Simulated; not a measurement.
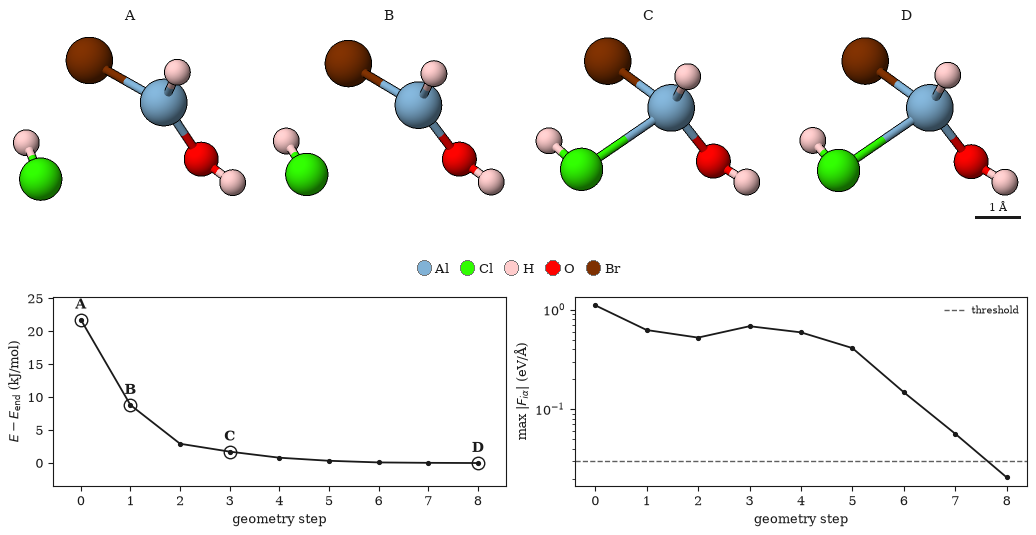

Frames of a relaxation of AlH3OBrCl, marked on the history of the run. A ball-and-stick model, seen at a tilt.

The run was meant to prepare an end point of a later path (reaction) calculation, from a guessed geometry; whether the relaxed structure still is that end point isn't judged here.

All numbers below come from RKS PBE0-D4/def2-SVP.

Input
```yaml
crystal:
  periodic: [false, false, false]
  atoms:
    - { symbol: Al, position_ang: [-0.146625, 0.501302, -0.40263] }
    - { symbol: Cl, position_ang: [0.014672, -0.041515, 2.972083] }
    - { symbol: H, position_ang: [1.241465, -0.153938, -0.735222] }
    - { symbol: O, position_ang: [-1.681145, -0.138795, -0.702822] }
    - { symbol: H, position_ang: [-1.896737, -1.015702, -1.023172] }
    - { symbol: Br, position_ang: [-0.202275, 2.73526, 0.399208] }
    - { symbol: H, position_ang: [-0.102455, 1.263288, 2.717854] }
basis:
  gaussian: { orbitals: def2-SVP }
hamiltonian:
  xc: pbe0
  dispersion: d4
relax:
  f_tol: 0.03
  max_steps: 50
```

Command:
```bash
dft run input.yaml --threads 2 --pin off --max-ram 3072MiB --backend cpu --events-out ev --progress --plain --runs-dir out
```

**Describe the path.**

Over 8 geometry steps the energy falls by 21.8 kJ/mol. The largest force component goes from 1.1 to 0.021 eV/Å. Cl2 moves most after the best rigid fit: 0.52 Å. Largest moves by element: Cl 0.52 Å, Al 0.28 Å, H 0.23 Å, O 0.17 Å, Br 0.04 Å. Near-neighbour distances that change, for instance: Al1–Cl2 3.422 → 2.641 Å, Al1–Br6 2.374 → 2.302 Å, Cl2–H7 1.334 → 1.306 Å, Al1–O4 1.690 → 1.699 Å. New bonds form, among them: Al1–Cl2 (3.42 → 2.64 Å). Among the angles between lasting bonds that change: H3–Al1–O4 127.4° → 124.6°. From step 0 to 1: Cl2 moves most (0.20 Å), energy −13.0 kJ/mol. From step 1 to 3: Cl2 moves most (0.38 Å), energy −7.08 kJ/mol. From step 3 to 8: H7 moves most (0.12 Å), energy −1.73 kJ/mol.

Limits of the set-up: the start holds two separate molecules, 2.7 Å apart at their closest, whose relative position is a soft coordinate.

Time and hardware: a run of the PBE0-D4/def2-SVP relaxation behind this (7 atoms in its input) needed 32 s of wall time on 2 threads of Arm Neoverse V1, with a peak memory of 0.21 GiB. The host was shared with other jobs. The program was a development build.
